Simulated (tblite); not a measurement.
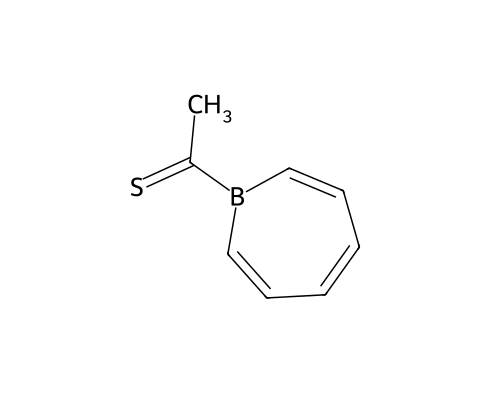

Figure made from data computed with tblite.

Give its SMILES.

Answer. CC(=S)B1C=CC=CC=C1

Give the formula, hydrogens included.

Answer. C8H9BS.

An optimisation with GFN2-xTB gave a structure of which point group?

Answer. C1. Other conformers may differ.

Run time: the GFN2-xTB harmonic vibrations run behind this (19 atoms in its input) needed 1.4 s (wall time) on one thread of Arm Neoverse N1, with a peak memory of 0.18 GiB. The host was shared with other jobs.
